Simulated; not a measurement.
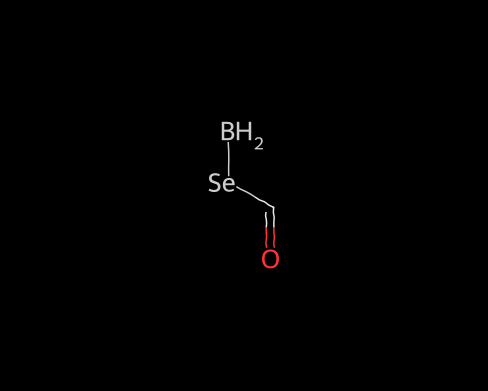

**Write the SMILES.**

B[Se]C=O

**What is the molecular formula?**

CH3BOSe.

**An optimisation with PBE0-D4/def2-TZVP gave a structure of which point group?**

Cs. Other conformers may differ.

More results for the same structure follow; atom numbers are the same in all pictures, views and colours differ. Computed geometry: PBE0-D4/def2-TZVP optimisation.

Geometry

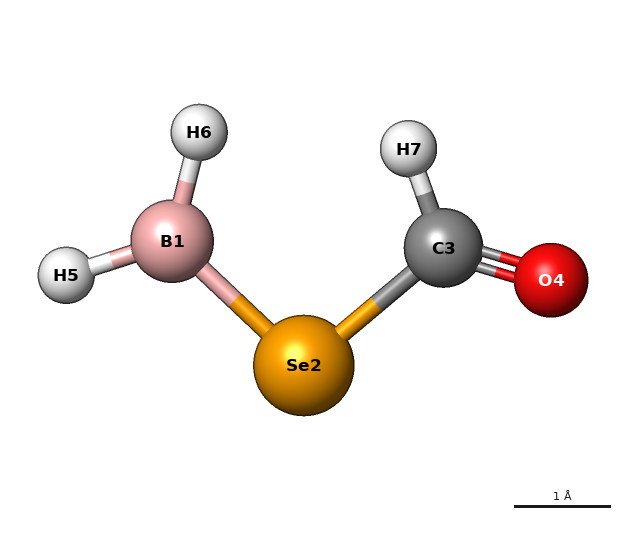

List the bonds and their lengths.

| bond | length (Å) | order |
| --- | --- | --- |
| B1–Se2 | 1.899 | single |
| B1–H5 | 1.189 | single |
| B1–H6 | 1.194 | single |
| Se2–C3 | 1.960 | single |
| C3–O4 | 1.184 | double |
| C3–H7 | 1.107 | single |

Dipole moment

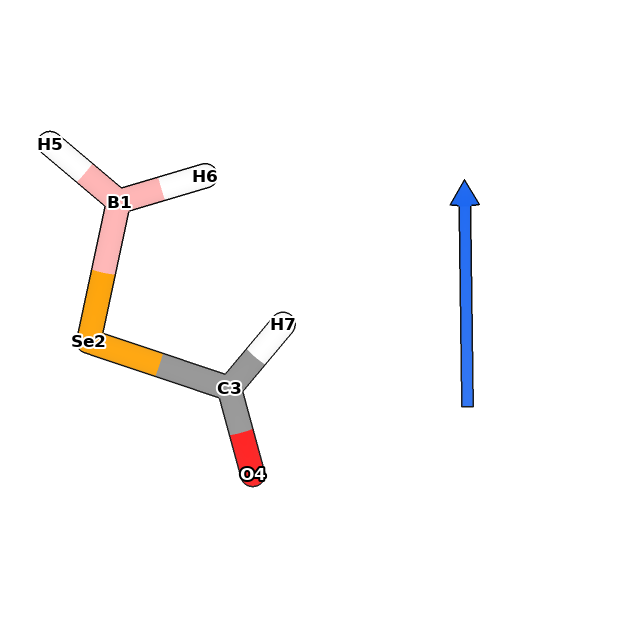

The arrow beside the molecule shows the direction of the dipole moment, from the negative to the positive end (its length means nothing). Method: RKS PBE0-D4/def2-TZVP.

**How large is the dipole moment?**

1.79 D; it points from the side of O4 to the side of H5 (the outermost atoms at the two ends).

Vibrations

Harmonic vibrations computed with RKS PBE0-D4/def2-TZVP at a stationary point of the same level.

**List the wavenumbers.**

15 modes: 125, 198, 370, 445, 655, 690, 761, 904, 924, 1168, 1317, 1847, 2602, 2721, 2946 cm⁻¹.

Charges

The questions are on Mulliken charges. Method: RKS PBE0-D4/def2-TZVP.

List the Mulliken charges.

```tsv
atom	value (e)
B1	−0.14
Se2	0.09
C3	0.07
O4	−0.20
H5	0.04
H6	0.02
H7	0.11
```

Mulliken values depend strongly on the basis set and can even reverse the polarity of a bond.

Wall times with 7 atoms in the input: PBE0-D4/def2-TZVP relaxation, 52 s; PBE0-D4/def2-TZVP vibrational analysis, 2.1 min. They ran on 2 threads of Arm Neoverse V1. Launch command: `dft run in.yaml --threads 2 --pin off --events-out ev --progress --plain --max-ram 4352MiB`. This isn't a like-for-like benchmark. The hosts were shared, and the program was a development build.
